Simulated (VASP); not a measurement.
# Electron bands of 2H-WSe₂ monolayer

2H-WSe₂ monolayer, a = 3.279 Å in the plane. The plot shows bands computed with PBE in VASP (a plane-wave cutoff of 350 eV and 12 × 12 × 1 k-points). Dots are the computed points. Zero is the top of the valence band.

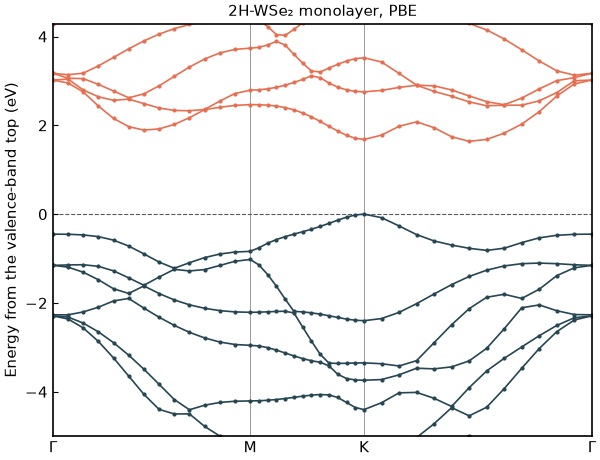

## Read from the plot

1. Where on the path is the highest filled state?
2. Where does the lowest empty state lie?
3. Is the gap on this path direct, and how large is it?

## Answers

1. At K.
2. Between K and Γ (about 46 % of the way from K).
3. Indirect, 1.64 eV; the smallest vertical gap is 1.68 eV.

Gaps from PBE tend to fall short of measured ones, often by a third or more. Spin–orbit coupling is left out.

Cost of the run (VASP, SCF and bands, PBE+D3(BJ), WSe2, 3 atoms, k-mesh 12×12×1, cutoff 350 eV): 19 s of wall time on 4 MPI ranks of AMD EPYC 7R43 (Zen 3), shared host.
